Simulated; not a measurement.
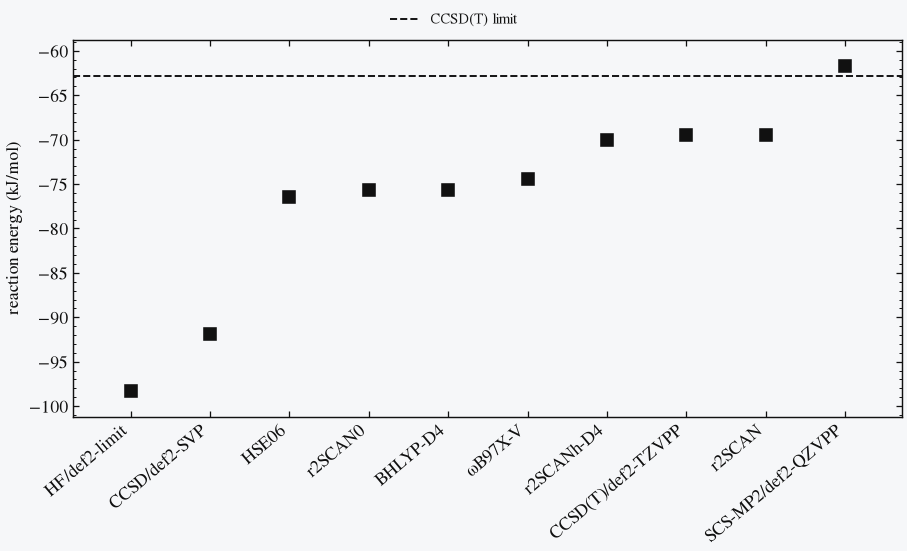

Electronic reaction energy of C₂H₃FI₂ (FC(I)CI) + H₂ ([H][H]) → C₂H₄FI (CC(F)I) + HI (I) (SMILES in brackets) at several levels (functionals in def2-TZVPP unless a basis is named), isolated molecules at PBE0-D4 triple-zeta geometries, minima by their frequencies, no zero-point or thermal terms. The line is frozen-core CCSD(T) at the basis limit (MP2 extrapolated from triple and quadruple zeta, plus CCSD(T) less MP2 in a smaller set). No dispersion term is added to HSE06, r2SCAN0 and r2SCAN. The distance of CCSD/def2-SVP, CCSD(T)/def2-TZVPP and SCS-MP2/def2-QZVPP to the limit includes basis error. Core potentials past Kr. The limit lies 6.6 kJ/mol from CCSD(T)/def2-TZVPP, so the line itself is uncertain by a part of that.

Question: Which level comes closest to the line (CCSD(T) limit), and which misses most?

Answer: Closest SCS-MP2/def2-QZVPP (−61.7 kJ/mol), against −62.8 kJ/mol; farthest HF/def2-limit (−98.3 kJ/mol).

Question: What range do the values span, the line included?

Answer: From −98.3 kJ/mol (HF/def2-limit) to −61.7 kJ/mol (SCS-MP2/def2-QZVPP).

Caveats: outer-core shells are correlated without core-valence functions, which makes the correlated values less sure; spin-orbit coupling is left out, and with I it can shift these values; one conformer of each flexible molecule.
